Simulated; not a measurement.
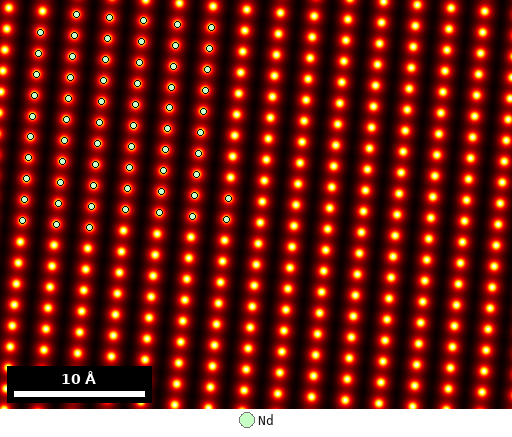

Map of the projected electrostatic potential of Nd (P6_3/mmc, No. 194) along [210]. Computed as the sum of neutral-atom potentials (tabulated electron scattering factors, B = 0.5 Å²) projected along the beam and smoothed by 0.25 Å; brighter is more positive. The display is stretched by a gamma of 0.7; percentages refer to the linear signal. Structure: the end point of a relaxation with the program, DFT LDA, scalar-relativistic, plane waves, PAW.

Coloured dots in one corner mark the columns of the model.

> Interpret the image.

The columns repeat on a rectangular net of 1.62 × 2.60 Å (plane group p2mm). All columns are alike (Nd). The shortest distance between visible columns is 1.62 Å in projection. Along the beam the structure repeats every 5.61 Å (by the cell; the image doesn't show it).

> What mean inner potential do neutral atoms give for this crystal?

About 34 V (the sum of the forward scattering factors over the cell volume; bonding usually lowers the true value).

Run time: the LDA cell relaxation behind this (4 atoms in its input) took 7.9 min of wall time on 4 threads (processor not recorded). The program was a development build.
